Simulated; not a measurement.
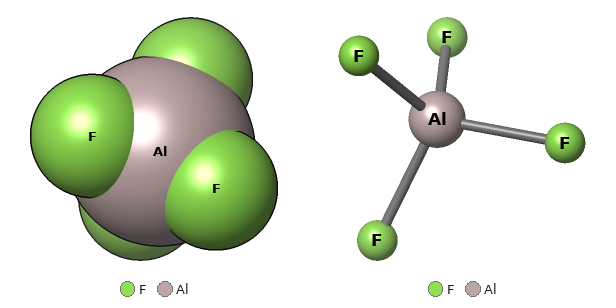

Both panels show the same species.

State: charge −1, singlet. The geometry was computed by an optimisation with PBE-D4/def2-SVPD. No frequency run is at hand to confirm it as a minimum.

> Which formula does it have?

AlF₄⁻, 5 atoms: 1 aluminium and 4 fluorine.

> Count the bonded pairs by element.

4 Al–F. Sticks follow a distance rule.

The run behind this (5 atoms in its input) took 52 s (wall time) on 2 threads of AMD EPYC 7R13. The host was shared, so the time is rough. The program was a development build.
